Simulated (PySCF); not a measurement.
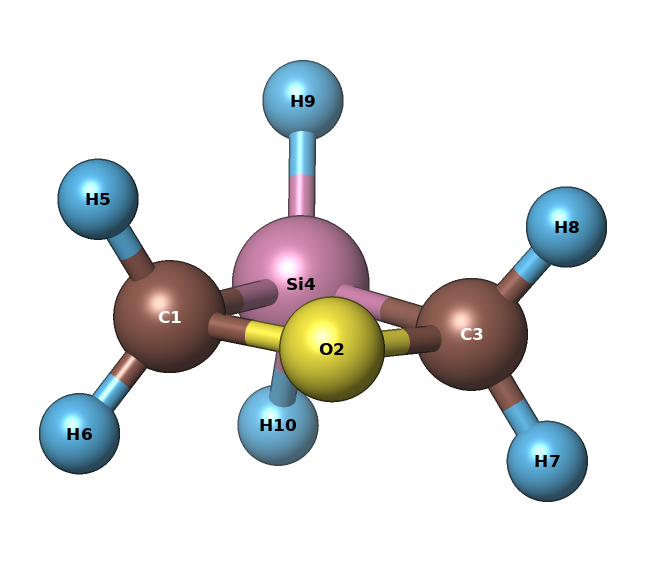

Computed geometry: GFN2-xTB optimisation. No frequency run is at hand to confirm it as a minimum. Method: B3LYP/pcJ-1 indirect spin-spin coupling, non-relativistic, gas phase (PySCF 2.14.0). Isotopes: 13C, 1H, 17O, 29Si.

Give the spin–spin coupling constants of these pairs, with the number of bonds between them: C1/Si4, C3/Si4, Si4/H9, Si4/H10, O2/Si4, Si4/H5, Si4/H6, Si4/H7.

```csv
pair,bonds apart,J (Hz)
"C1, Si4",1,−44.5
"C3, Si4",1,−44.5
"Si4, H9",1,−218.4
"Si4, H10",1,−218.2
"O2, Si4",2,7.3
"Si4, H5",2,2.8
"Si4, H6",2,2.8
"Si4, H7",2,2.8
```

The geometry is semi-empirical. Around Si such bond lengths and angles can be off by a tenth of an ångström or more and by several degrees, and values that hang on the shape move with them.

The B3LYP/pcJ-1 indirect spin-spin coupling run behind this (10 atoms in its input) took 22 s (wall time) on one thread of Arm Neoverse V2, with a peak memory of 0.72 GiB. The host was shared, so the time is rough.
